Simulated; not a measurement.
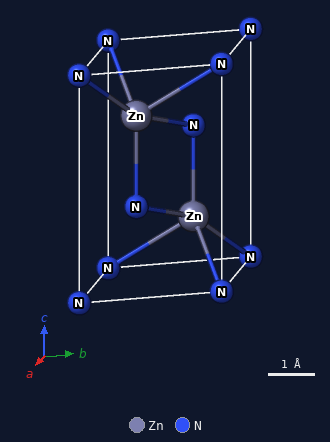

The structure (ball-and-stick view of the cell of the calculation, seen slightly off an axis).

## Zn$_{2}$N$_{3}$: single-point calculation

- system: Zn$_{2}$N$_{3}$ (P-3m1, 5 atoms in the cell)
- method: DFT PBE, scalar-relativistic, plane waves, PAW, no spin polarisation

The structure was built on a prototype by a generator; it need not be a known phase. It belongs to a series of runs on one base structure; here: A-type sesquioxide type (P-3m1, No. 164). Figures and captions count atoms from 1; the log counts them from 0 in places.

Input:
```yaml
crystal:
  lattice:
    - [3.2951165061, 0.0, 0.0]
    - [-1.647558253, 2.8536546027, 0.0]
    - [0.0, 0.0, 5.1266660361]
  atoms:
    - { symbol: Zn, position: [0.3333333333, 0.6666666667, 0.245] }
    - { symbol: Zn, position: [0.6666666667, 0.3333333333, 0.755] }
    - { symbol: "N", position: [0.0, 0.0, 0.0] }
    - { symbol: "N", position: [0.3333333333, 0.6666666667, 0.645] }
    - { symbol: "N", position: [0.6666666667, 0.3333333333, 0.355] }
basis:
  ecutwfc: 420
kpoints:
  mp_grid: { grid: [6, 6, 4] }
hamiltonian:
  xc: pbe
scf:
  occupations: { method: gaussian, width: 0.1 }
  lower_state_search: "off"
output:
  forces: true
  stress: true
  eigenvalues: true
```

Command:
```bash
dft run input.yaml --threads 1 --pin off --max-ram 2560MiB --backend cpu --events-out ev --progress --plain --runs-dir out
```

The program's output:
```
Engine: dft, aarch64-unknown-linux-gnu
Pseudopotentials: kind: paw
Pseudopotential: Zn, paw, valence charge 12, recommended cutoff 420 eV (normal), Zn.paw
Pseudopotential: N, paw, valence charge 5, recommended cutoff 420 eV (normal), N.paw
Functional definition: PBE
  parameter kappa = 0.804
  parameter beta = 0.06672455060314922
  exchange = pbe_x(kappa = kappa, mu = beta*pi^2/3)
  correlation = pbe_c(beta = beta)
Crystal: 5 atoms, lattice volume = 48.207 Å³
Basis set: ecut = 420 eV, 953 PW (Γ), exchange–correlation on 48×48×72 points (8 copies of the dense FFT grid, shifted against one another)
Bands: 25, of which v1, the nominal top of the filled ones, is band 20 counted from 1 (19 counted from 0)
Symmetry: 12 space group operations
Space group: P-3m1 (ITA 164), of the structure as read, at distance tolerance 3.6e-5 Å
k-points: 24 of 144
Non-local potential: Zn, projectors of the file, l = 0: 2, l = 1: 2, l = 2: 3, l = 3: 1
Non-local potential: N, projectors of the file, l = 0: 2, l = 1: 2, l = 2: 1
PAW form: soft (Blöchl's): semilocal exchange-correlation on the pseudo side does not see the compensation charge
PAW one-centre angular grid: Zn, 590 points (default); XC on 64 Gauss nodes
PAW one-centre angular grid: N, 110 points (default); XC on 64 Gauss nodes
Initial density: superposition of atomic densities (neutral atoms: chi_scale 0, normalization atom), corrected by the library's trained network
Initial wavefunctions: pseudopotential atomic-orbital guess
Functional: x = pbe(κ = 0.804, μ = 0.2195149727645171), c = pbe(β = 0.06672455060314922)
SCF iter   1: F=—  HF=-7782.411833 eV  |F-HF|=—  |Δ(HF+E_count)|=         —  Δρ=8.79e-3  dr2=4.49e-2  ethr=1.77e-3  ⟨swp⟩=5.5  Hψ=2502  notcnv=0
preconditioner: auto → Kerker (q_TF=auto, 2.634 Å⁻¹)  [metal: Δε(μ)=0.067 eV  Ē_g=11.187 eV  σ=0.100 eV  W_gap=0.33  n_scr=22 (ndim 8)  ℏωp=33.4 eV  f_vac=0.007  D(μ)=3.46/eV (n_scr^D=34)]
SCF iter   2: F=—  HF=-7782.409456 eV  |F-HF|=—  |Δ(HF+E_count)|=   2.38e-3  Δρ=3.78e-3  dr2=1.09e-2  ethr=1.15e-4  ⟨swp⟩=1.0  Hψ=792  notcnv=0
SCF iter   3: F=—  HF=-7782.408745 eV  |F-HF|=—  |Δ(HF+E_count)|=   7.11e-4  Δρ=1.54e-3  dr2=1.47e-3  ethr=2.79e-5  ⟨swp⟩=1.0  Hψ=585  notcnv=0
SCF iter   4: F=—  HF=-7782.408552 eV  |F-HF|=—  |Δ(HF+E_count)|=   1.93e-4  Δρ=3.55e-4  dr2=5.21e-5  ethr=3.76e-6  ⟨swp⟩=2.2  Hψ=975  notcnv=0
SCF iter   5: F=—  HF=-7782.408536 eV  |F-HF|=—  |Δ(HF+E_count)|=   1.58e-5  Δρ=6.94e-5  dr2=6.16e-6  ethr=1.34e-7  ⟨swp⟩=2.0  Hψ=957  notcnv=0
SCF iter   6: F=—  HF=-7782.408536 eV  |F-HF|=—  |Δ(HF+E_count)|=   4.04e-7  Δρ=3.23e-5  dr2=1.15e-6  ethr=1.58e-8  ⟨swp⟩=2.1  Hψ=961  notcnv=0
SCF iter   7: F=—  HF=-7782.408536 eV  |F-HF|=—  |Δ(HF+E_count)|=   1.47e-7  Δρ=1.54e-5  dr2=2.23e-7  ethr=2.95e-9  ⟨swp⟩=2.8  Hψ=1120  notcnv=0
SCF iter   8: F=-7782.408536 eV  HF=-7782.408536 eV  |F-HF|=9.56e-10  |Δ(HF+E_count)|=   5.19e-8  Δρ=3.41e-6  dr2=6.27e-9  ethr=2.56e-10  ⟨swp⟩=6.2  Hψ=2434  notcnv=0
SCF 1 converged in 8 iterations: F = -7782.408536 eV  dr2 = 6.27e-9
  greatest PAW one-centre occupation: 0.985 electrons in one spin orbital (limit 2), on the Zn atom at site 1 (counted from 0), in its partial waves of l = 2
```

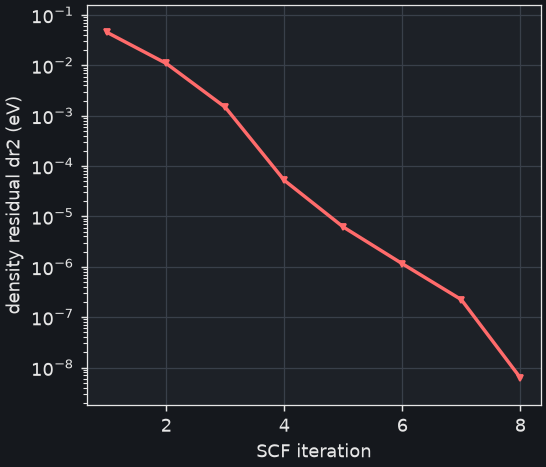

Convergence of the self-consistent field: density residual dr2 against the SCF iteration. The residual falls at every step.

```
SCF converged after 8 iterations
Free energy (F): -7782.408536 eV
Harris-Foulkes:  -7782.408536 eV  (|F-HF|=9.56e-10)
Internal energy: -7782.391434 eV  (E = F + TS)
E sigma→0 (E₀):  -7782.399985 eV
Entropy (-TS):   -0.017102 eV (-3.420 meV/atom)
Fermi energy:    10.102600 eV
--- Per-component energies (eV) ---
  E_band       = 138.360752
  E_kinetic    = 639.106819
  E_local      = -3529.560509  (includes V_loc(G=0)·N_el)
  E_nonlocal   = 1364.778161
  E_hartree    = 1415.355778
  E_xc         = -452.561585
  E_vxc        = -330.548887  (∫ρ·V_xc dr)
  E_paw        = -4028.184519  (= ΣΔE_a)
  E_vpaw       = -836.124710  (= ΣTr[D̂ρ^β])
  E_aug_tail   = -0.000393  (compensation charges beyond the density's cutoff)
  E_ewald      = -3191.325185
  E_smearing   = -0.017102  (= −TS)
  E_closure    = 0.000000  (closes the sum)
  Σ components = -7782.408536   (vs F -7782.408536, Δ=0.00e0)
--- Forces (eV/Å), atoms counted from 1 ---
  atom   1  Zn    -0.00000000     0.00000000    -1.03811659
  atom   2  Zn     0.00000000    -0.00000000     1.03811659
  atom   3  N      0.00000000    -0.00000000    -0.00000000
  atom   4  N      0.00000000    -0.00000000     0.55304689
  atom   5  N     -0.00000000     0.00000000    -0.55304689
  max |Σ_I F_I| component: 1.11e-16 eV/Å
--- Stress (GPa, compression-positive) ---
       11.591075      -0.000000       0.000000
       -0.000000      11.591075      -0.000000
        0.000000      -0.000000      13.687989
  P = ⅓ Tr σ = 12.2900 GPa (122.900 kbar)
--- Band table (eV; the first three rows and the last of 24) ---
  k-point 0: bands = ["-6.9734", "-3.6130", "-3.3672", "2.7293", "2.7293", "2.8147", "2.8147", "2.9139", "3.6741", "3.6741", "3.8418", "3.8418", "4.3822", "6.3217", "7.7152", "8.8223", "8.8223", "9.4636", "9.4636", "10.2925", "10.2925", "10.5599", "15.1892", "18.3158", "18.6457"]
  k-point 1: bands = ["-6.7583", "-4.7252", "-2.3304", "2.5629", "2.5629", "2.6136", "2.9723", "2.9723", "3.6951", "3.6951", "3.8526", "3.8526", "4.2847", "6.6762", "8.0574", "8.7197", "8.7197", "9.5836", "9.5836", "10.0436", "10.2610", "10.2610", "15.5950", "18.0640", "18.5690"]
  k-point 2: bands = ["-6.3880", "-5.4602", "-1.8023", "2.3078", "2.4815", "2.4815", "3.0376", "3.0376", "3.7442", "3.7442", "3.8431", "3.8431", "4.1955", "7.1196", "8.4291", "8.6366", "8.6366", "9.4356", "9.6899", "9.6899", "10.2249", "10.2249", "15.8900", "18.0940", "18.2747"]
  k-point 23: bands = ["-4.2705", "-4.2705", "-3.3301", "2.4853", "2.4853", "2.6154", "3.4386", "3.5000", "3.5000", "3.7480", "3.8966", "4.1648", "4.1648", "4.8307", "4.8307", "5.0968", "8.6189", "8.6189", "8.8612", "10.0351", "10.0351", "10.2600", "18.0174", "18.0174", "21.1518"]
```

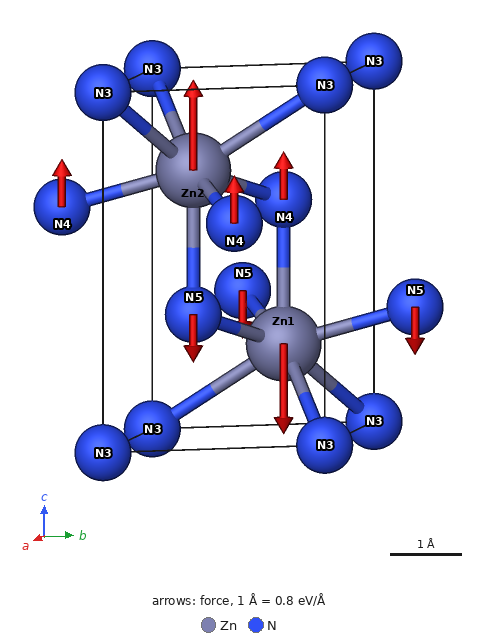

Forces on the atoms as red arrows (ball-and-stick view of the cell of the calculation, seen slightly off an axis; bonded neighbours outside the cell are drawn too; atoms are numbered from 1 in the order of the input). The largest act on Zn1, Zn2 (1.04 eV/Å); N4, N5 (0.55 eV/Å). The geometry is not a stationary point of this energy.

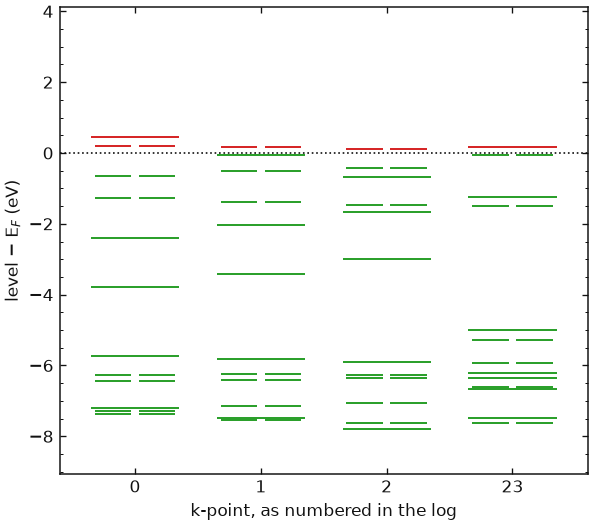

Kohn–Sham levels near the Fermi level (dotted) at the few k-points that the log prints; levels within 0.02 eV of each other stand side by side. The system is metallic on the full mesh.

Results in brief:

- outcome: converged
- space group (tolerance 0.01 Å): P-3m1 (164)
- electrons treated: 39
- free energy: −7782.4085 eV
- Fermi energy: 10.103 eV
- gap on the k-point mesh: none (metallic)
- pressure: 12.29 GPa
- largest force (length of the vector): 1.038 eV/Å
- hardware: 1 thread of Arm Neoverse V1, 24 GiB of memory available, shared host
- wall time: 2.7 s
- peak memory: 0.31 GiB

Notes:

The cell holds an odd number of electrons but the run has no spin polarisation, so it comes out as a metal. The cell is under a pressure of 12.3 GPa at this level, so it is not at its equilibrium volume.
